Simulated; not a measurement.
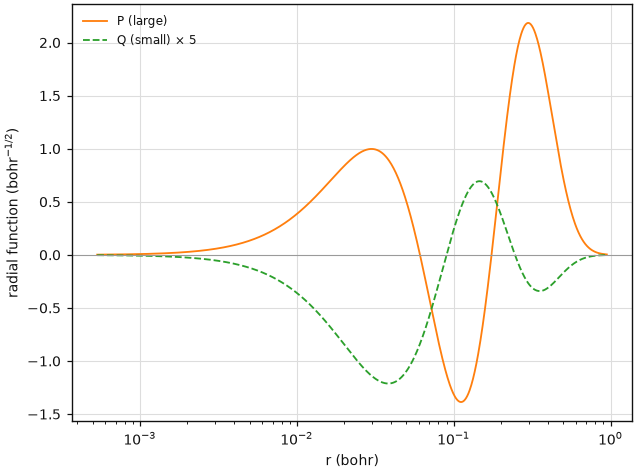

The Pu⁶⁰⁺ ion; electrons: [Ar] 3d10 4s2 4p4 (4p1/2: 2, 4p3/2: 2). The calculation used the in-house radial solver at this level: Dirac Kohn-Sham, exchange-only PBE, spin-unpolarised, spherical densities, finite nucleus.

The plot shows the large and small radial components of the 4p3/2 spinor.

### Read the plot.

The spinor has κ = −2: the large component has l = 1 and 2 radial nodes (r = 0.0610 and 0.174 bohr), the small one has l = 2. The small component carries 0.46 % of the norm; ⟨r⟩ = 0.299 bohr and the eigenvalue is −3956 eV.

Time and hardware: the run behind this needed 0.11 s (wall time) on one thread (processor not recorded).
